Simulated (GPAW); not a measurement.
**Run report: BHSF, property calculation**

BHSF, multiplicity 2, SMILES F[B]S, computed with PBEsol/plane waves, UKS, dispersion D4, scalar-relativistic datasets (GPAW 26.7.0).

The geometry comes from this level: GFN2-xTB.

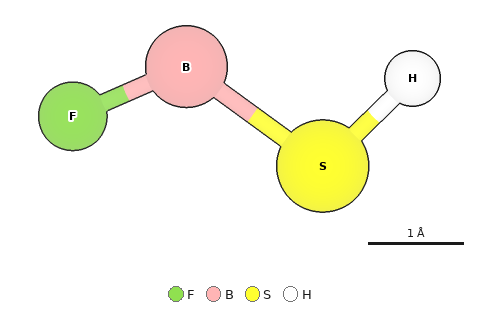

**Figure 1.** The structure (ball-and-stick view, seen on its broad side). Bond lengths as drawn: B–F 1.31 Å, B–S 1.78 Å and H–S 1.33 Å.

## Input (calc.py)
```python
import numpy as np
from ase.calculators.mixing import SumCalculator
from ase.io import read
from ase.units import Debye
from dftd4.ase import DFTD4
from gpaw import GPAW, PW, setup_paths
from gpaw.atom.configurations import parameters
from gpaw.atom.generator import Generator
from gpaw.hyperfine import hyperfine_parameters

molecule = read('mol.sdf')
molecule.center(vacuum=4.5)
molecule.set_initial_magnetic_moments([1 / len(molecule)] * len(molecule))

for symbol in ['B', 'F', 'H', 'S']:
    Generator(symbol, xcname='PBEsol', scalarrel=True, nofiles=True, txt=None).run(**parameters[symbol])
setup_paths.insert(0, '.')

dft = GPAW(mode={'name': 'pw', 'ecut': 340},
           symmetry='off',
           maxiter=120,
           occupations={'name': 'fermi-dirac', 'width': 0.0, 'fixmagmom': True},
           xc='PBEsol',
           txt='mol.txt')
molecule.calc = SumCalculator([DFTD4(method='PBEsol'), dft])

energy = molecule.get_potential_energy()
print(f'Energy: {energy:.5f} eV')
dipole = dft.get_dipole_moment(molecule) / Debye
print(f'Dipole                  {np.linalg.norm(dipole):.3f} D')

A_avv = hyperfine_parameters(dft)
for symbol, A_vv in zip(molecule.symbols, A_avv):
    print(symbol, (np.linalg.eigvalsh(A_vv) * 1e6).round(4), 'ueV, to be multiplied by the nuclear g-factor')
```

## File mol.sdf
```

     RDKit          3D

  4  3  0  0  0  0  0  0  0  0999 V2000
    0.7607   -0.5063    1.6172 F   0  0  0  0  0  0  0  0  0  0  0  0
    0.5108    0.2151    0.5490 B   0  0  0  0  0  2  0  0  0  0  0  0
   -0.6726   -0.3570   -0.6462 S   0  0  0  0  0  0  0  0  0  0  0  0
   -0.5989    0.6482   -1.5199 H   0  0  0  0  0  0  0  0  0  0  0  0
  2  1  1  0
  3  2  1  0
  4  3  1  0
M  RAD  1   2   2
M  END
$$$$
```

Run on 1 thread of Arm Neoverse V2, 24 GiB of memory available, shared host.

Launched with:
```bash
python calc.py
```

## Output
```
Energy: -14.65088 eV
Dipole                  1.236 D
F [0.092  0.1147 0.413 ] ueV, to be multiplied by the nuclear g-factor
B [1.2776 1.2913 1.4877] ueV, to be multiplied by the nuclear g-factor
S [-0.0939 -0.0316  0.3703] ueV, to be multiplied by the nuclear g-factor
H [0.0153 0.0177 0.0269] ueV, to be multiplied by the nuclear g-factor
```

## Results in brief

| quantity | value |
| --- | --- |
| outcome | converged |
| energy relative to the program's reference atoms | −14.6509 eV |
| dispersion energy | −0.000665 hartree |
| dipole moment | 1.24 D |
| wall time | 12 s |
| peak memory | 0.42 GiB |

Further notes kept with the run: datasets made with stock radii, not tested.
